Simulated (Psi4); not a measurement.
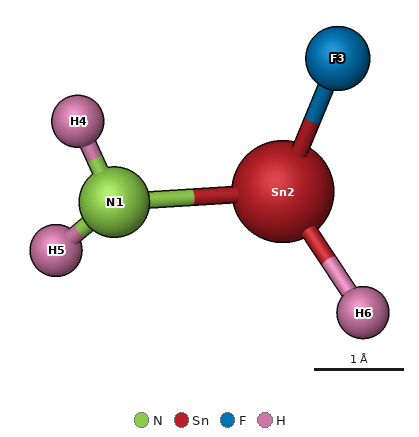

**Figure 1.** The structure as given in the input (ball-and-stick view, seen at a tilt; atoms are numbered from 1 in the order of the input). Sticks mark near contacts. Bond lengths as drawn: F–Sn 1.94 Å, H–N 1.01 Å, H–Sn 1.75 Å and N–Sn 2.03 Å.

## Energy and gradient calculation, with input and output: SnNH$_{3}$F

SnNH$_{3}$F, multiplicity 2, SMILES [NH2][SnH][F], set up with M06-L/STO-6G, UKS, dispersion D4 (Psi4 1.11).

The geometry comes from this level: PBE0-D4/def2-TZVP.

Input (job.in)
```
memory 1600 MB

molecule {
  0 2
  N     -0.572300     0.218600    -0.844500
  Sn     0.196000    -0.531800     0.883000
  F      2.076100    -0.368700     0.452600
  H     -0.046400    -0.061900    -1.664800
  H     -1.552900     0.032100    -1.016500
  H     -0.058500     0.647800     2.143900
  symmetry c1
}

set globals {
  basis     STO-6G
  reference uks
  scf_type  pk
  print     2
}

energy_value, wavefunction = gradient('m06-l-d4', return_wfn=True)
print_variables()
```

Run on 1 thread of Intel Xeon @ 2.60GHz (Ice Lake), 24 GiB of memory available, shared host.

Launch command:
```bash
psi4 job.in job.out -n 1
```

The program's output
```
Psi4 1.11 release

gradient() will perform analytic gradient computation.

   => Loading Basis Set <=

    Name: STO-6G
    Role: ORBITAL
    Keyword: BASIS

qcengine.exceptions.InputError: Can't guess -D correction level from (m06-l-d4bjeeqatm)

Printing out the relevant lines from the Psithon --> Python processed input file:
    core.IO.set_default_namespace("")
    core.set_global_option("BASIS", "STO-6G")
    core.set_global_option("REFERENCE", "uks")
    core.set_global_option("SCF_TYPE", "pk")
    core.set_global_option("PRINT", 2)
--> energy_value, wavefunction = gradient('m06-l-d4', return_wfn=True)
    print_variables()

!----------------------------------------------------------!
!                                                          !
!  Can't guess -D correction level from (m06-l-d4bjeeqatm) !
!                                                          !
!----------------------------------------------------------!

    Psi4 run time: 0:00:00.10
```

Outcome

| quantity | value |
| --- | --- |
| outcome | refused by the program |

Settings chosen away from the usual ones: print set to 2. The program refused the input: “Can't guess -D correction level from (m06-l-d4bjeeqatm)”

Cost: the Psi4 run behind this (6 atoms in its input) lasted 0.99 s of wall time on one thread of Intel Xeon at 2.6 GHz (Ice Lake). The machine was shared with other jobs.
